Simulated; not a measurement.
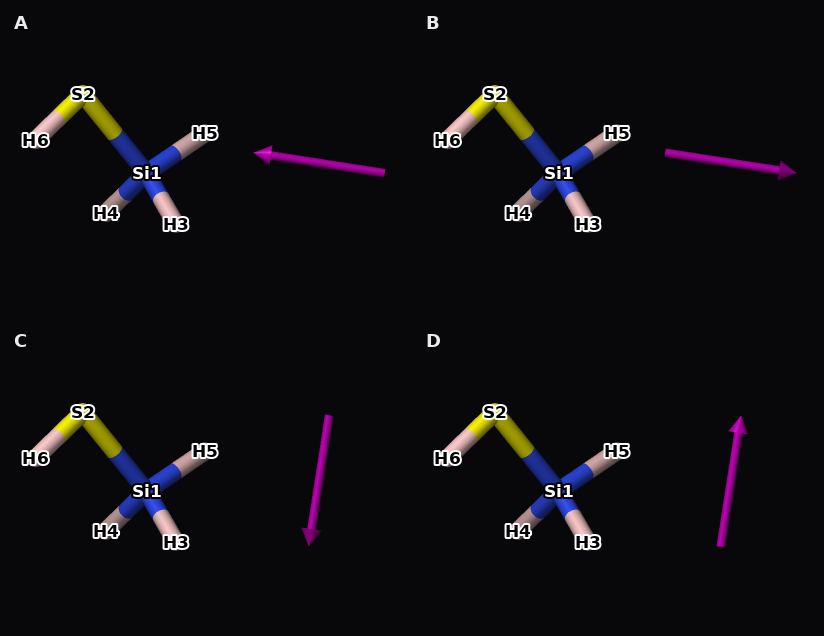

The same molecule four times, each with an arrow. The computed structure is the end point of a PBE0-D4/def2-TZVP optimisation. Properties computed with RKS PBE0-D4/def2-TZVP.

Which arrow points along the dipole moment, from the negative to the positive end?

Answer. C. The dipole moment is 1.05 D; it points from the side of S2 to the side of H3, H4 (the outermost atoms at the two ends).

The PBE0-D4/def2-TZVP vibrational analysis behind this (6 atoms in its input) took 14 s on 4 threads of Arm Neoverse V2. The host was shared, so the time is rough. The program was a development build.
